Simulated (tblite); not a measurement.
Geometry relaxation, with input and output: C6H4N2O

- system: C6H4N2O
- method: GFN2-xTB geometry optimisation, gas phase (tblite 0.8.0)

It belongs to a series of runs on one base structure; here: constitutional isomer.

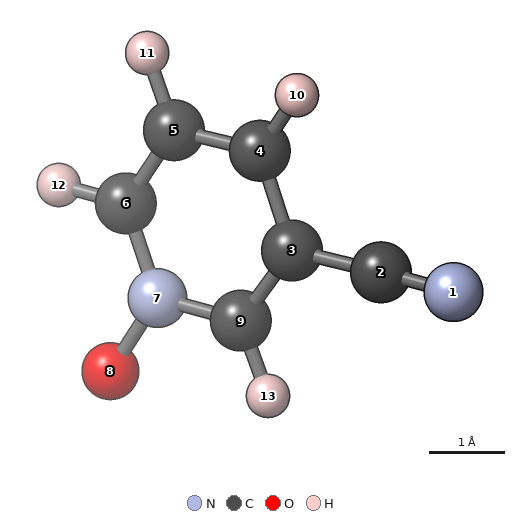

*The starting structure (ball-and-stick view, seen at a tilt; atoms are numbered from 1 in the order of the input).*

Bond lengths as drawn: C–C 1.38 to 1.43 Å, C–H 1.06 to 1.10 Å, C–N 1.18 to 1.35 Å and N–O 1.36 Å.

Input file:
```
{"job": {"kind": "relax", "xc": "GFN2-xTB", "basis": "xTB"}, "charge": 0, "multiplicity": 1}
N      3.612200    -0.525900     0.060700
C      2.442700    -0.353100     0.028800
C      1.024100    -0.166800     0.018300
C      0.582200     1.170400    -0.016100
C     -0.784100     1.343700    -0.022600
C     -1.640500     0.260500    -0.032100
N     -1.212800    -1.011800    -0.011400
O     -2.038100    -2.088100    -0.002600
C      0.125900    -1.210900     0.015600
H      1.245700     1.996300    -0.003400
H     -1.156600     2.376600    -0.049700
H     -2.711300     0.425800    -0.045600
H      0.506300    -2.216200     0.042500
```

The first line tells a small driver script what to run in tblite; the rest is the geometry in Å.

Launched with:
```bash
OMP_NUM_THREADS=1 python <driver script> task.json out
```

Output:
```
step      E/eV     max force
  0    -671.45900    4.472
  1    -671.30062   14.312
  2    -671.71590    4.088
  3    -671.76983    2.697
  4    -671.86313    0.916
  5    -671.88013    0.612
  6    -671.89237    0.557
  7    -671.89966    0.184
  8    -671.90182    0.156
  9    -671.90478    0.233
 10    -671.90629    0.142
 11    -671.90690    0.058
 12    -671.90711    0.046
 13    -671.90728    0.052
 14    -671.90743    0.044
 15    -671.90756    0.031
 16    -671.90769    0.038
 17    -671.90787    0.055
 18    -671.90809    0.071
 19    -671.90833    0.066
 20    -671.90855    0.045
 21    -671.90873    0.040
 22    -671.90884    0.031
 23    -671.90888    0.018
 24    -671.90890    0.013
 25    -671.90892    0.016
 26    -671.90894    0.016
 27    -671.90895    0.008
```

Trajectory as extended XYZ (Å, eV, eV/Å), 8 of the 28 frames kept, from step=0 to step=27:
```
13
Properties=species:S:1:pos:R:3:forces:R:3 step=0 energy=-671.45900
N     3.6122   -0.5259    0.0607   -4.2970   0.7390  -0.1530
C     2.4427   -0.3531    0.0288    3.6270  -1.0810   0.2100
C     1.0241   -0.1668    0.0183    0.7960   0.8190  -0.1330
C     0.5822    1.1704   -0.0161   -0.4010  -0.9370   0.1410
C    -0.7841    1.3437   -0.0226   -0.2190   0.6330  -0.1470
C    -1.6405    0.2605   -0.0321   -0.7600   0.3570   0.0210
N    -1.2128   -1.0118   -0.0114   -1.6160  -3.2400   0.1030
O    -2.0381   -2.0881   -0.0026    2.4970   3.7090  -0.0570
C     0.1259   -1.2109    0.0156    0.2020  -0.1780   0.0130
H     1.2457    1.9963   -0.0034    0.4810   0.3700  -0.0280
H    -1.1566    2.3766   -0.0497   -0.1290  -0.6930   0.0450
H    -2.7113    0.4258   -0.0456    0.0620  -0.2120  -0.0040
H     0.5063   -2.2162    0.0425   -0.2430  -0.2860  -0.0110
13
Properties=species:S:1:pos:R:3:forces:R:3 step=4 energy=-671.86313
N     3.5832   -0.5185    0.0585   -0.3110   0.0590  -0.0250
C     2.4459   -0.3728    0.0330   -0.0180  -0.2370   0.0490
C     1.0374   -0.1573    0.0140    0.1150   0.0860  -0.0340
C     0.5778    1.1606   -0.0113   -0.0680  -0.0770   0.0470
C    -0.7935    1.3422   -0.0275    0.0220   0.0310  -0.0510
C    -1.6499    0.2607   -0.0310   -0.0800   0.0410   0.0130
N    -1.2120   -1.0326   -0.0083    0.0400  -0.0410   0.0320
O    -1.9979   -2.0180   -0.0042    0.4590   0.7930  -0.0140
C     0.1353   -1.2119    0.0159    0.2030  -0.0190   0.0050
H     1.2544    1.9984   -0.0047    0.0590  -0.0450  -0.0180
H    -1.1662    2.3591   -0.0483   -0.2150  -0.2490   0.0150
H    -2.7170    0.4177   -0.0459   -0.0570  -0.2100  -0.0030
H     0.4981   -2.2270    0.0420   -0.1490  -0.1320  -0.0140
13
Properties=species:S:1:pos:R:3:forces:R:3 step=8 energy=-671.90182
N     3.5730   -0.5178    0.0565    0.0610  -0.0710   0.0020
C     2.4358   -0.3919    0.0371    0.0920   0.0320  -0.0020
C     1.0418   -0.1544    0.0123    0.0280   0.0190   0.0280
C     0.5762    1.1599   -0.0080    0.0060   0.0080  -0.0170
C    -0.7941    1.3434   -0.0314    0.0260   0.1240   0.0150
C    -1.6492    0.2696   -0.0298    0.0260   0.0070  -0.0010
N    -1.1874   -1.0082   -0.0059   -0.0540  -0.0340  -0.0090
O    -1.9779   -1.9738   -0.0051   -0.0270  -0.0370   0.0070
C     0.1524   -1.2116    0.0163   -0.0570  -0.0170   0.0020
H     1.2590    1.9917   -0.0065    0.0420   0.0110  -0.0040
H    -1.1930    2.3416   -0.0473   -0.1260   0.0910  -0.0070
H    -2.7225    0.3920   -0.0463    0.0530  -0.1330   0.0000
H     0.4815   -2.2400    0.0402   -0.0690   0.0000  -0.0130
13
Properties=species:S:1:pos:R:3:forces:R:3 step=12 energy=-671.90711
N     3.5789   -0.5285    0.0563    0.0020  -0.0460  -0.0010
C     2.4428   -0.3909    0.0380   -0.0250   0.0210   0.0030
C     1.0449   -0.1528    0.0152   -0.0040   0.0300  -0.0020
C     0.5770    1.1634   -0.0089   -0.0100   0.0220   0.0070
C    -0.7949    1.3544   -0.0305   -0.0090  -0.0190  -0.0010
C    -1.6438    0.2732   -0.0297   -0.0060  -0.0180   0.0010
N    -1.1861   -1.0057   -0.0062    0.0300   0.0130   0.0040
O    -1.9791   -1.9697   -0.0046   -0.0120  -0.0060  -0.0010
C     0.1525   -1.2106    0.0167    0.0170   0.0130   0.0020
H     1.2658    1.9915   -0.0076    0.0080   0.0030  -0.0050
H    -1.2132    2.3487   -0.0480    0.0180  -0.0150  -0.0020
H    -2.7182    0.3702   -0.0464   -0.0100  -0.0030  -0.0010
H     0.4691   -2.2428    0.0379    0.0010   0.0060  -0.0050
13
Properties=species:S:1:pos:R:3:forces:R:3 step=15 energy=-671.90756
N     3.5775   -0.5364    0.0562   -0.0070  -0.0290   0.0010
C     2.4426   -0.3879    0.0385   -0.0100  -0.0080  -0.0010
C     1.0451   -0.1488    0.0153   -0.0050  -0.0080   0.0050
C     0.5758    1.1664   -0.0081    0.0090  -0.0050  -0.0010
C    -0.7966    1.3534   -0.0305    0.0130   0.0110   0.0010
C    -1.6442    0.2714   -0.0295    0.0010   0.0210   0.0020
N    -1.1844   -1.0062   -0.0057   -0.0030   0.0200   0.0000
O    -1.9791   -1.9692   -0.0046    0.0250  -0.0190   0.0010
C     0.1545   -1.2088    0.0171   -0.0100   0.0020  -0.0010
H     1.2676    1.9927   -0.0083   -0.0240   0.0090  -0.0010
H    -1.2128    2.3480   -0.0483   -0.0100  -0.0010  -0.0020
H    -2.7188    0.3675   -0.0465   -0.0040  -0.0050  -0.0010
H     0.4685   -2.2418    0.0369    0.0270   0.0110  -0.0030
13
Properties=species:S:1:pos:R:3:forces:R:3 step=19 energy=-671.90833
N     3.5718   -0.5617    0.0563   -0.0070   0.0020   0.0010
C     2.4406   -0.3873    0.0393    0.0290  -0.0590   0.0000
C     1.0448   -0.1430    0.0170    0.0170   0.0120  -0.0030
C     0.5749    1.1712   -0.0072   -0.0170   0.0030  -0.0050
C    -0.7976    1.3552   -0.0301   -0.0300   0.0060  -0.0010
C    -1.6450    0.2727   -0.0285    0.0000  -0.0260   0.0000
N    -1.1821   -1.0039   -0.0049   -0.0040  -0.0360  -0.0010
O    -1.9709   -1.9721   -0.0045   -0.0030   0.0200   0.0000
C     0.1565   -1.2040    0.0174    0.0180  -0.0010   0.0000
H     1.2636    1.9992   -0.0101   -0.0080   0.0190   0.0040
H    -1.2163    2.3480   -0.0497   -0.0150   0.0250  -0.0010
H    -2.7205    0.3617   -0.0468    0.0120   0.0230   0.0020
H     0.4758   -2.2355    0.0340    0.0080   0.0100   0.0030
13
Properties=species:S:1:pos:R:3:forces:R:3 step=23 energy=-671.90888
N     3.5695   -0.5809    0.0566    0.0110  -0.0060   0.0020
C     2.4403   -0.3947    0.0398   -0.0030   0.0090  -0.0010
C     1.0462   -0.1376    0.0175   -0.0010   0.0010  -0.0060
C     0.5723    1.1755   -0.0073    0.0070   0.0020  -0.0010
C    -0.8013    1.3569   -0.0300    0.0050  -0.0040  -0.0030
C    -1.6452    0.2714   -0.0278    0.0050   0.0030  -0.0030
N    -1.1796   -1.0046   -0.0045    0.0010   0.0100  -0.0010
O    -1.9664   -1.9738   -0.0043   -0.0120  -0.0010   0.0000
C     0.1596   -1.2002    0.0175    0.0000  -0.0020  -0.0010
H     1.2578    2.0067   -0.0106   -0.0070   0.0060   0.0050
H    -1.2210    2.3504   -0.0508   -0.0080  -0.0160   0.0020
H    -2.7204    0.3613   -0.0466    0.0010   0.0050   0.0030
H     0.4838   -2.2299    0.0326    0.0010  -0.0050   0.0060
13
Properties=species:S:1:pos:R:3:forces:R:3 step=27 energy=-671.90895
N     3.5699   -0.5831    0.0570   -0.0080   0.0010   0.0010
C     2.4409   -0.3945    0.0395    0.0050   0.0000  -0.0020
C     1.0466   -0.1372    0.0165    0.0010  -0.0010   0.0000
C     0.5728    1.1760   -0.0076    0.0010  -0.0030  -0.0030
C    -0.8008    1.3564   -0.0304   -0.0010   0.0010   0.0000
C    -1.6447    0.2714   -0.0282   -0.0010  -0.0030  -0.0010
N    -1.1795   -1.0045   -0.0048   -0.0040  -0.0060  -0.0020
O    -1.9674   -1.9731   -0.0043    0.0060   0.0030   0.0010
C     0.1599   -1.2002    0.0172    0.0000   0.0000  -0.0020
H     1.2564    2.0086   -0.0097    0.0020   0.0010   0.0020
H    -1.2230    2.3484   -0.0505   -0.0010   0.0030   0.0010
H    -2.7198    0.3623   -0.0459    0.0010   0.0010   0.0010
H     0.4844   -2.2300    0.0336   -0.0020   0.0040   0.0030
```

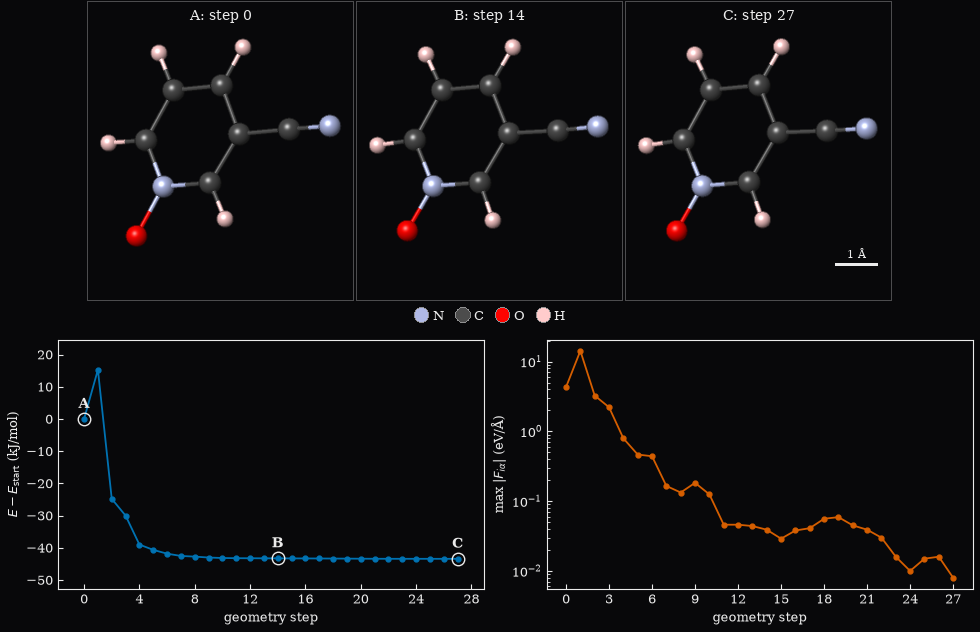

*Frames of the relaxation (ball-and-stick view, seen at a tilt) above the curves, on which the letters mark them (steps are counted from 0).*

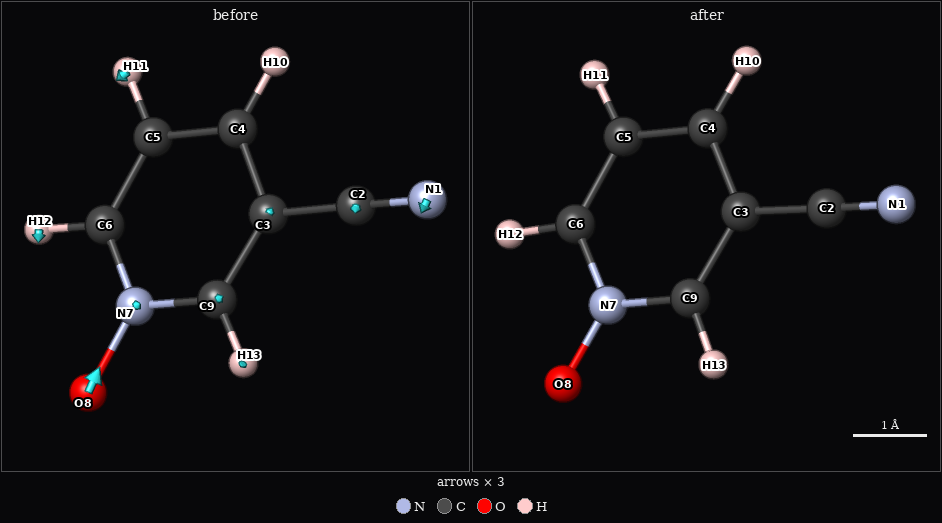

*Before (left) and after (right) the relaxation, at one scale (ball-and-stick view, seen at a tilt). The teal arrows give the displacements, magnified 3 times.*

O8 moves most after the best rigid fit: 0.13 Å. Largest moves by element: O 0.13 Å, H 0.07 Å, N 0.07 Å, C 0.04 Å. Among the contacts that change: N7–O8 1.356 → 1.249 Å, N1–C2 1.183 → 1.145 Å, C5–H11 1.098 → 1.078 Å, C4–H10 1.059 → 1.077 Å. Among the angles that change: C2–C3–C4 115.8° → 120.3°, C3–C9–H13 118.6° → 122.7°, C2–C3–C9 123.2° → 119.4°. After 27 geometry steps the energy has fallen by 43.4 kJ/mol. Largest force component: 4.3 eV/Å at the start, 0.008 eV/Å at the end. (Atoms are counted from 1 in the order of the input.)

Results in brief:

| quantity | value |
| --- | --- |
| outcome | converged |
| total energy | −671.9089 eV |
| hardware | 1 CPU thread, shared host |
| peak memory | 0.18 GiB |

A run of the GFN2-xTB geometry optimisation behind this (13 atoms in its input) took 0.26 s (wall time) on one thread of Arm Neoverse N1. The machine was shared with other jobs.
